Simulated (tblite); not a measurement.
**C₄H₅P₃: frequency calculation**

C₄H₅P₃, SMILES Cc1pcpcp1, computed with GFN2-xTB harmonic vibrations, gas phase (tblite 0.8.0).

It belongs to a series of runs on one base structure; here: Br replaced by H.

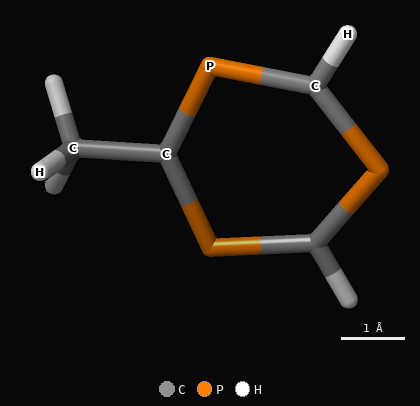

Fig. 1: The structure (stick view, seen at a tilt). Bond lengths as drawn: C–C 1.51 Å, C–H 1.09 Å and C–P 1.73 to 1.74 Å.

### Key numbers

```csv
quantity,value
outcome,converged
total energy,−505.6626 eV
zero-point energy,48.3500 kcal/mol
hardware,"1 CPU thread, shared host"
peak memory,0.18 GiB
```

### Input
```
{"job": {"kind": "ir", "xc": "GFN2-xTB", "basis": "xTB"}, "charge": 0, "multiplicity": 1}
C      2.150398    -0.109723     0.527050
C      0.679407    -0.034875     0.187320
P      0.077077     1.589570    -0.007781
C     -1.591897     1.452096    -0.435215
P     -2.685463     0.136530    -0.685936
C     -1.743179    -1.282431    -0.390841
P     -0.100940    -1.588022     0.053054
H      2.744746    -0.154656    -0.387527
H      2.469588     0.769899     1.085152
H      2.374422    -1.001995     1.110732
H     -2.058783     2.425133    -0.577672
H     -2.314178    -2.202214    -0.504364
```

The first line tells a small driver script what to run in tblite; the rest is the geometry in Å.

Run as:
```bash
OMP_NUM_THREADS=1 python <driver script> task.json out
```

### What the program printed
```
mode    cm-1     km/mol
  1      15.2      0.57
  2      79.3      0.20
  3     147.4      0.02
  4     268.6      0.47
  5     293.2      0.18
  6     304.3      0.32
  7     351.7      0.04
  8     372.5      0.68
  9     532.9      0.01
 10     586.3      0.01
 11     724.6      6.40
 12     729.7      0.03
 13     747.8      0.00
 14     761.1      0.07
 15     846.5      9.20
 16     978.5     25.71
 17    1005.7      7.84
 18    1038.0     39.76
 19    1117.2     19.00
 20    1132.8     11.77
 21    1231.6      4.81
 22    1271.9      1.87
 23    1402.0      7.35
 24    1466.6      7.16
 25    1476.7      3.80
 26    2973.3     14.85
 27    2975.8      2.52
 28    2977.8      1.28
 29    3004.5     12.56
 30    3007.9      7.91
```

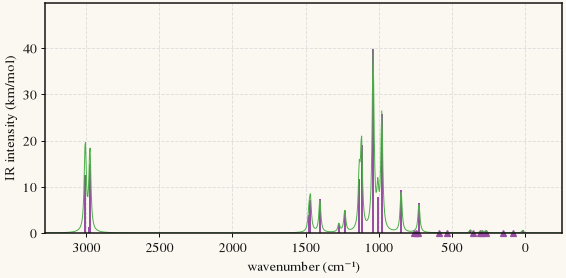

Fig. 2: Harmonic infrared spectrum, unscaled: sticks (degenerate modes added up, dark ones marked on the axis) with a Lorentzian envelope of 16 cm⁻¹ full width, scaled to the tallest stick. 30 modes from 15 to 3008 cm⁻¹, none imaginary. The strongest line is at 1038 cm⁻¹ (40 km/mol).
